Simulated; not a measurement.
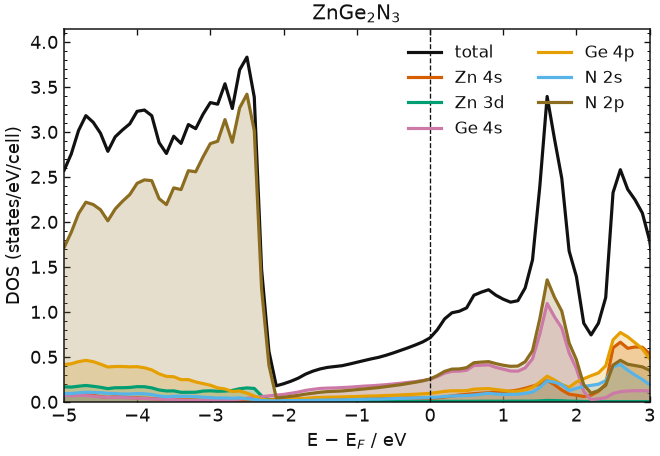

Density of states. Energies are counted from the Fermi level. The partial curves are projected on Löwdin-orthogonalised atomic shells.

The input:

```
crystal:
  lattice:
    - [3.0595881907, 0.0, 0.0]
    - [-1.5297940954, 2.6496810983, 0.0]
    - [0.0, 0.0, 7.6420461097]
  atoms:
    - { symbol: Zn, position: [0.0, 0.0, 0.0] }
    - { symbol: Ge, position: [0.3333333333, 0.6666666667, 0.328027624] }
    - { symbol: Ge, position: [0.6666666667, 0.3333333333, 0.671972376] }
    - { symbol: "N", position: [0.3333333333, 0.6666666667, 0.812993562] }
    - { symbol: "N", position: [0.6666666667, 0.3333333333, 0.187006438] }
    - { symbol: "N", position: [0.0, 0.0, 0.5] }
basis:
  ecutwfc: 420
kpoints:
  mp_grid: { grid: [12, 12, 6] }
  band_path:
    path:
      - [[0.0, 0.0, 0.0], [0.5, 0.0, 0.0], [0.33333333, 0.33333333, 0.0], [0.0, 0.0, 0.0], [0.0, 0.0, 0.5], [0.5, 0.0, 0.5], [0.33333333, 0.33333333, 0.5], [0.0, 0.0, 0.5]]
      - [[0.5, 0.0, 0.5], [0.5, 0.0, 0.0]]
      - [[0.33333333, 0.33333333, 0.5], [0.33333333, 0.33333333, 0.0]]
    npoints: 14
hamiltonian:
  xc: pbe
scf:
  occupations: { method: gaussian, width: 0.1 }
  n_extra_bands: 15
output:
  forces: true
  stress: true
  eigenvalues: true
  populations: true
  dos: { projected: true, de: 0.02, nscf_kmesh: { grid: [15, 15, 8] } }
  bader: true
  write_density: true
  write_potential: true
  elf: true
  volumetric_format: npy
```

Command:
```bash
dft run input.yaml --threads 1 --pin off --max-ram 2560MiB --backend cpu --events-out ev --progress --plain --runs-dir out
```

### Metal or insulator, and how many states lie at the Fermi level?

It is a metal. The density of states at the Fermi level is about 0.75 per eV and cell (mean within 0.25 eV), or 0.12 per atom.

### Which states dominate at the Fermi level?

By projected weight, the states within 0.3 eV of the Fermi level are N 2p (35 %), Ge 4s (35 %) and Ge 4p (15 %).

The structure is an invented one, so it need not be a known or stable phase. The electron count is odd and the run has no spin polarisation, so a magnetic state may lie lower.

Time and hardware: the PBE single point behind this (6 atoms in its input) took 57 s of wall time on one thread of Intel Xeon 6975P-C (Granite Rapids), with a peak memory of 0.62 GiB. The host was shared, and the program was a development build.
